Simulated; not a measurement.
Cf²⁺ (Z = 98, 96 electrons) in the configuration [Rn] 5f10 (both spins equally filled). Level of theory: scalar-relativistic Kohn-Sham, SCAN, spin-polarised, spherical densities, finite nucleus. Computed with the in-house radial solver.

Wanted: the electron density ρ(r) on a logarithmic scale.

The density falls from 4.0×10⁶ electrons/bohr³ at the inner end (r = 0.00051 bohr) to 0.001 at r = 3.56 bohr, a common measure of the size of an atom or ion. The steps in the slope mark the shells; the radial density has its minima at 0.016, 0.068 and 0.19 bohr.

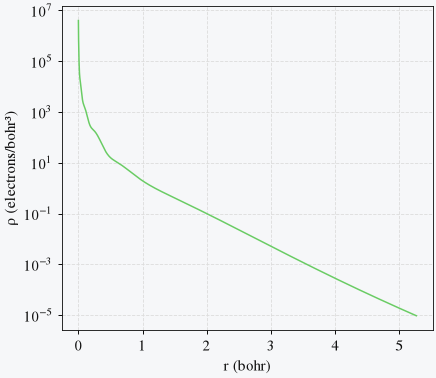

Time and hardware: the run behind this took 0.41 s of wall time on one thread (processor not recorded).
